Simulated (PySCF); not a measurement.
B$_{2}$H$_{5}$ (charge −1): geometry relaxation

B$_{2}$H$_{5}$, charge −1, SMILES B[BH3-], computed with PBE0-D3(BJ)/ma-def2-SVP geometry optimisation, gas phase (PySCF 2.14.0).

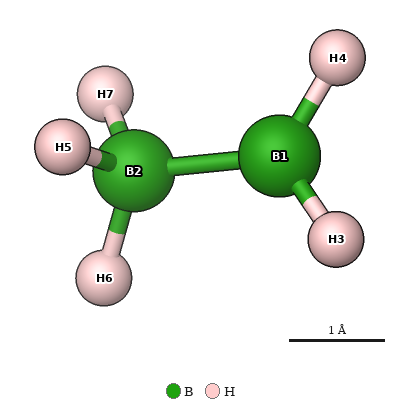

Fig. 1: The input geometry (ball-and-stick view, seen at a tilt; atoms are numbered from 1 in the order of the input). Bond lengths as drawn: B–B 1.67 Å and B–H 1.20 to 1.25 Å.

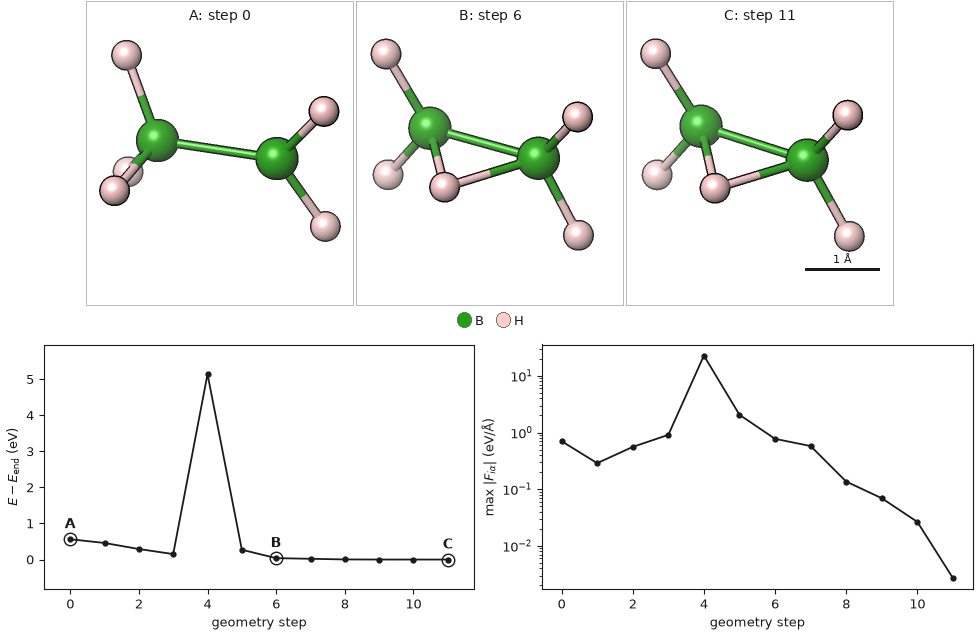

Fig. 2: Frames of the relaxation (ball-and-stick view, seen at a tilt) above the curves, on which the letters mark them (steps are counted from 0).

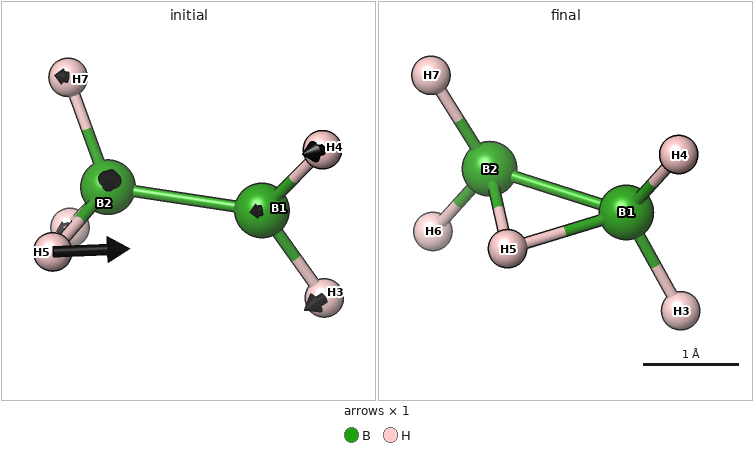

Fig. 3: Before (left) and after (right) the relaxation, at one scale (ball-and-stick view, seen at a tilt). The black arrows give the displacements, at true length. After 11 geometry steps the energy has fallen by 0.563 eV. The largest force component goes from 0.7 to 0.0027 eV/Å. The atom that moves furthest after the best rigid fit is H5 (0.82 Å). Largest moves by element: H 0.82 Å, B 0.32 Å. Among the contacts that change: B1–H5 2.306 → 1.389 Å, B2–H5 1.248 → 1.389 Å, B1–B2 1.674 → 1.632 Å, B1–H3 1.204 → 1.234 Å. Among the angles that change: B1–B2–H5 103.3° → 54.0°, H6–B2–H7 107.8° → 114.8°, B1–B2–H6 116.3° → 122.5°. (Atoms are counted from 1 in the order of the input.)

The input and output of the run follow.

### The input
```
{"job": {"xc": "PBE0", "basis": "ma-def2-SVP", "d3": "d3bj", "grid": 1, "kind": "geom"}, "charge": -1, "multiplicity": 1}
B      0.954763     0.103821    -0.034057
B     -0.706616    -0.095195    -0.083144
H      1.740953    -0.758570     0.261365
H      1.523743     1.157605    -0.156265
H     -1.056082     0.120695     1.095214
H     -1.115095    -1.229790    -0.357751
H     -1.334998     0.711242    -0.779517
```

The first line tells a small driver script what to run in PySCF; the rest is the geometry in Å.

Run as:
```bash
OMP_NUM_THREADS=1 python <driver script> task.json out
```

### What the program printed
```
step   0  E = -52.55648509  max force = 0.013679
step   1  E = -52.56029247  max force = 0.005609
step   2  E = -52.56644576  max force = 0.010856
step   3  E = -52.57161345  max force = 0.017697
step   4  E = -52.38825807  max force = 0.442935
step   5  E = -52.56720358  max force = 0.040041
step   6  E = -52.57574949  max force = 0.015064
step   7  E = -52.57640201  max force = 0.011234
step   8  E = -52.57707096  max force = 0.002653
step   9  E = -52.57716567  max force = 0.001348
step  10  E = -52.57718642  max force = 0.000515
step  11  E = -52.57718961  max force = 0.000052
optimisation converged
```

### Trajectory as extended XYZ (Å, eV, eV/Å), 12 frames, from step=0 to step=11
```
7
Properties=species:S:1:pos:R:3:forces:R:3 step=0 energy=-1430.13480
B     0.9548    0.1038   -0.0341   -0.7034  -0.0375   0.1982
B    -0.7066   -0.0952   -0.0831   -0.1746  -0.1220  -0.4883
H     1.7409   -0.7586    0.2614    0.4691  -0.5977   0.1513
H     1.5237    1.1576   -0.1563    0.3228   0.6917  -0.1292
H    -1.0561    0.1207    1.0952    0.1584   0.0875   0.3143
H    -1.1151   -1.2298   -0.3578   -0.0015  -0.3200   0.0424
H    -1.3350    0.7112   -0.7795   -0.0708   0.2981  -0.0887
7
Properties=species:S:1:pos:R:3:forces:R:3 step=1 energy=-1430.23841
B     0.9286    0.0992   -0.0413    0.0734   0.0526   0.2030
B    -0.7212   -0.1121   -0.1603   -0.1895  -0.0620  -0.1793
H     1.7294   -0.7842    0.3117   -0.0922   0.0463  -0.0087
H     1.5064    1.1977   -0.1191   -0.0794  -0.0648   0.0156
H    -0.8873    0.1404    1.0878    0.2884   0.0092  -0.1095
H    -1.1588   -1.2604   -0.3511    0.0060  -0.0442   0.0512
H    -1.3832    0.7350   -0.7850   -0.0067   0.0629   0.0278
7
Properties=species:S:1:pos:R:3:forces:R:3 step=2 energy=-1430.40585
B     0.8870    0.0958   -0.0421    0.1021   0.1146   0.5477
B    -0.7358   -0.1343   -0.2565   -0.1030  -0.1241  -0.5582
H     1.6644   -0.7967    0.3975   -0.3251   0.3184  -0.1508
H     1.4424    1.2296   -0.0417   -0.2549  -0.4100   0.0054
H    -0.5839    0.1576    1.0072    0.4930   0.0279  -0.1261
H    -1.2146   -1.2811   -0.3411    0.0337   0.1431   0.1182
H    -1.4442    0.7456   -0.7812    0.0542  -0.0698   0.1639
7
Properties=species:S:1:pos:R:3:forces:R:3 step=3 energy=-1430.54647
B     0.8598    0.0964   -0.0345   -0.0974   0.0880   0.6254
B    -0.7336   -0.1414   -0.2913   -0.2725  -0.2065  -0.9100
H     1.6037   -0.7828    0.4249   -0.0632   0.0086  -0.0540
H     1.3923    1.2156   -0.0070   -0.0830  -0.0361  -0.0459
H    -0.4361    0.1600    0.9407    0.5736   0.0894   0.0962
H    -1.2186   -1.2804   -0.3251   -0.0320   0.0799   0.1333
H    -1.4521    0.7490   -0.7655   -0.0255  -0.0233   0.1550
7
Properties=species:S:1:pos:R:3:forces:R:3 step=4 energy=-1425.55711
B     0.7502    0.0978    0.0257   21.9804  -1.5930 -18.4745
B    -0.7359   -0.1623   -0.3932   -0.2743  -0.2202  -1.0013
H     1.3997   -0.7507    0.5283    0.8586  -0.8394   0.0711
H     1.2020    1.1840    0.1155    0.6380   0.9684  -0.3105
H     0.1388    0.1427    0.5491  -22.7766   1.6717  19.4049
H    -1.2508   -1.2500   -0.2240   -0.1902  -0.2482   0.2083
H    -1.4887    0.7550   -0.6593   -0.2358   0.2607   0.1021
7
Properties=species:S:1:pos:R:3:forces:R:3 step=5 energy=-1430.42647
B     0.8020    0.0968   -0.0028    1.7899  -0.0590  -1.0204
B    -0.7387   -0.1532   -0.3463   -0.4142  -0.3043  -1.2890
H     1.4989   -0.7672    0.4806    0.3645  -0.4311   0.0107
H     1.2930    1.2011    0.0574    0.2432   0.4764  -0.1813
H    -0.1277    0.1603    0.7753   -1.7558   0.2558   2.0590
H    -1.2382   -1.2720   -0.2916   -0.1072  -0.0458   0.2270
H    -1.4740    0.7507   -0.7305   -0.1203   0.1079   0.1941
7
Properties=species:S:1:pos:R:3:forces:R:3 step=6 energy=-1430.65901
B     0.8415    0.0968   -0.0171   -0.2338   0.0096   0.2843
B    -0.7291   -0.1522   -0.3470   -0.1526  -0.1708  -0.7746
H     1.5514   -0.7712    0.4584    0.2262  -0.3101   0.0311
H     1.3402    1.2063    0.0320    0.1425   0.3461  -0.1094
H    -0.2724    0.1610    0.8559    0.1400   0.1020   0.3808
H    -1.2422   -1.2675   -0.3018   -0.0525  -0.0855   0.1149
H    -1.4741    0.7433   -0.7383   -0.0698   0.1088   0.0730
7
Properties=species:S:1:pos:R:3:forces:R:3 step=7 energy=-1430.67677
B     0.8385    0.0966   -0.0014   -0.1550   0.0265   0.1660
B    -0.7265   -0.1543   -0.3578   -0.1545  -0.1473  -0.5777
H     1.5623   -0.7757    0.4536    0.1424  -0.2389   0.0518
H     1.3403    1.2099    0.0235    0.0930   0.2641  -0.0582
H    -0.2815    0.1608    0.8625    0.1629   0.0791   0.2906
H    -1.2456   -1.2683   -0.3001   -0.0410  -0.0518   0.0763
H    -1.4722    0.7475   -0.7382   -0.0477   0.0684   0.0513
7
Properties=species:S:1:pos:R:3:forces:R:3 step=8 energy=-1430.69497
B     0.8365    0.1094    0.0189   -0.0689  -0.0672   0.0637
B    -0.7165   -0.1619   -0.3898   -0.1364   0.0194  -0.0688
H     1.5463   -0.7997    0.4508    0.0850   0.0117   0.0239
H     1.3476    1.2309    0.0153    0.0043   0.0028   0.0163
H    -0.2786    0.1633    0.8723    0.1354   0.0341   0.0139
H    -1.2441   -1.2733   -0.2932    0.0070   0.0044  -0.0217
H    -1.4759    0.7478   -0.7322   -0.0263  -0.0053  -0.0273
7
Properties=species:S:1:pos:R:3:forces:R:3 step=9 energy=-1430.69755
B     0.8351    0.0988    0.0244   -0.0464   0.0140  -0.0154
B    -0.7214   -0.1611   -0.3945   -0.0287  -0.0165   0.0094
H     1.5708   -0.7928    0.4548   -0.0192  -0.0076   0.0129
H     1.3368    1.2244    0.0157    0.0174   0.0242   0.0103
H    -0.2713    0.1642    0.8728    0.0693   0.0023   0.0144
H    -1.2554   -1.2687   -0.2958   -0.0066  -0.0067  -0.0182
H    -1.4792    0.7516   -0.7352    0.0142  -0.0096  -0.0134
7
Properties=species:S:1:pos:R:3:forces:R:3 step=10 energy=-1430.69812
B     0.8341    0.1004    0.0237   -0.0191   0.0099  -0.0051
B    -0.7222   -0.1616   -0.3937   -0.0137  -0.0096   0.0008
H     1.5659   -0.7935    0.4560   -0.0042  -0.0027   0.0045
H     1.3385    1.2261    0.0165    0.0051   0.0020   0.0045
H    -0.2654    0.1646    0.8744    0.0265   0.0020   0.0065
H    -1.2561   -1.2698   -0.2979    0.0009   0.0000  -0.0058
H    -1.4793    0.7503   -0.7368    0.0045  -0.0015  -0.0055
7
Properties=species:S:1:pos:R:3:forces:R:3 step=11 energy=-1430.69820
B     0.8334    0.1012    0.0233   -0.0011   0.0018  -0.0002
B    -0.7230   -0.1618   -0.3934   -0.0021  -0.0013  -0.0018
H     1.5634   -0.7940    0.4564    0.0004   0.0007  -0.0007
H     1.3393    1.2265    0.0172    0.0009  -0.0027   0.0004
H    -0.2619    0.1651    0.8754   -0.0001   0.0006   0.0016
H    -1.2562   -1.2703   -0.2989    0.0014   0.0004   0.0006
H    -1.4796    0.7498   -0.7379    0.0006   0.0005   0.0001
```

### Results in brief

| quantity | value |
| --- | --- |
| outcome | converged |
| total energy | −52.577190 hartree |
| point group | C2v |
| hardware | 1 CPU thread, shared host |
| wall time | 7.2 s |
| peak memory | 0.29 GiB |

Hardware used: one thread of AMD EPYC 7B13. The machine was shared with other jobs.
